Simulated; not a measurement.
## Electronic structure of CH4BrGe (SMILES [CH3][GeH][Br]) (doublet) in real space

```xyz
7

C    -2.2742    0.2445   -0.1516
Br    1.1757    0.1222   -0.6659
Ge   -0.5936    0.1062    0.8831
H    -2.2921    1.1844   -0.7199
H    -3.1339    0.2094    0.5343
H    -2.3233   -0.6057   -0.8499
H    -0.4997   -1.2697    1.6176
```

Geometry: B3LYP-D3(BJ)/def2-SVP.

Level of theory: isolated molecule in a Gaussian basis; Kohn-Sham density functional theory, functional PBE0.

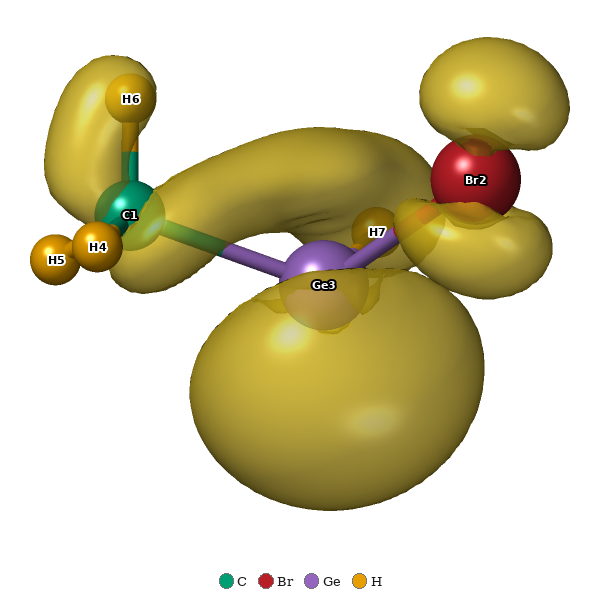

Figure 1. Isosurfaces of the spin density (α minus β) at +0.015 (yellow) and −0.015 e/Å³ (cyan), seen from one side.

Q: Where is the unpaired spin?

A: The unpaired spin (1 electron) lies mostly on Ge3 (about 0.7), Br2 (about 0.1), C1 (about 0.1) and H7 (about 0.1), in electrons by Hirshfeld's partition.

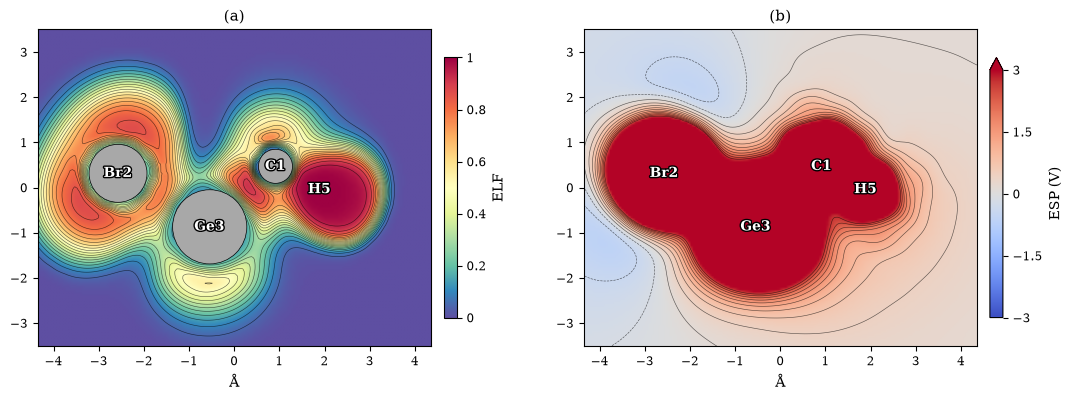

Figure 2. (a) ELF; (b) electrostatic potential on the plane of atoms Ge3, C1 and H5. Grey discs cover the atomic cores in the ELF map.

Q: Describe what can be read from this map.

A: The section cuts through C, Br, Ge and H sites.
C–Ge (1.98 Å): the ELF peaks at about 0.90 between the atoms, as expected for localised, covalent bonding.
Ge–Br (2.35 Å): the ELF peaks at about 0.80 in the valence shell of Br, 1.0 Å from its nucleus, and is about 0.75 at the midpoint.
C–H (1.10 Å): the ELF climbs to about 1 towards the hydrogen, as it does in any bond to H; a covalent bond by its length.
The ELF also peaks beside Br2, away from the bonds: non-bonding electrons, paired or unpaired.
In this plane, outside the dense part of the molecule, the potential is most negative (−0.6 V) near Br2.

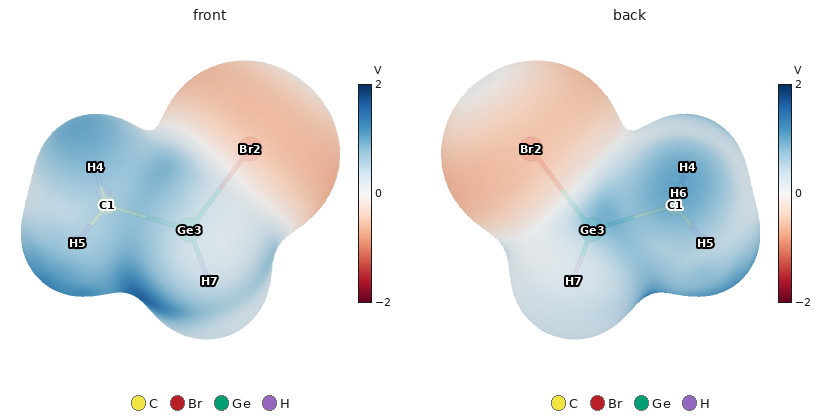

Figure 3. The molecular electrostatic potential painted on the density surface at 0.002 e/bohr³, seen from the front and from behind; red is negative and blue positive.

Q: Where is the surface potential most negative and most positive?

A: The most negative region (about −0.6 V) lies over Br2, the most positive (about +1.5 V) over Ge3.

Q: What dipole moment does the calculation give?

A: Its dipole moment is 2.47 D.

The run behind this (7 atoms in its input) needed 11 s of wall time on 2 threads of Arm Neoverse V1. Launch command: `dft run input.yaml --threads 2 --pin off --max-ram 4350MiB --events-out events.jsonl --progress --plain --runs-dir runs`. The host was shared with other jobs. The program was a development build.
